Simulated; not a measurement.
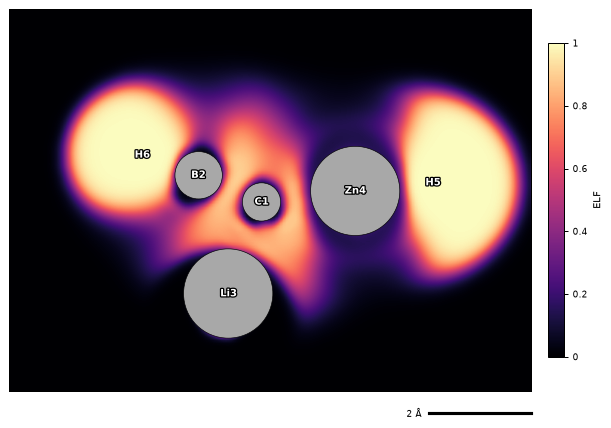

Figure. CH2BLiZn (SMILES [ZnH][C+]1[Li-][BH]1). Electron localisation function on the molecular plane. Grey discs cover the atomic cores.

Geometry: PBE0-D4/def2-TZVP.

Method: isolated molecule in a Gaussian basis; Kohn-Sham density functional theory, functional PBE0.

```xyz
6

C    -1.0261   -2.2284   -1.6036
B    -0.6744   -1.0033   -1.1715
Li    0.7749   -2.8872   -1.5147
Zn   -2.3255   -3.4250   -2.1799
H    -3.3895   -4.4292   -2.6594
H    -0.3015    0.0500   -0.7886
```

Q: What do the fields say about this system?

A: The plane passes through C, B, Li, Zn and H nuclei.
C–B (1.35 Å): the ELF peaks at about 0.90 between the atoms, as expected for a covalent bond.
C–Zn (1.86 Å): the ELF peaks at about 0.85 in the valence shell of C, 0.7 Å from its nucleus, and is about 0.35 at the midpoint.
C–Li (1.92 Å): the ELF peaks at about 0.80 in the valence shell of C, 0.7 Å from its nucleus, and is about 0.70 at the midpoint.
Li–B (2.40 Å): the ELF peaks at about 0.85 in the valence shell of B, 0.9 Å from its nucleus, and is about 0.80 at the midpoint.
B–H (1.18 Å): the ELF climbs to about 1 towards the hydrogen, as it does in any bond to H; an ordinary covalent bond to hydrogen.

Time and hardware: the run behind this (6 atoms in its input) took 4.2 s of wall time on 2 threads of Arm Neoverse V1. Launch command: `dft run input.yaml --threads 2 --pin off --max-ram 4350MiB --events-out events.jsonl --progress --plain --runs-dir runs`. The host was shared, so the time is rough. The program was a development build.
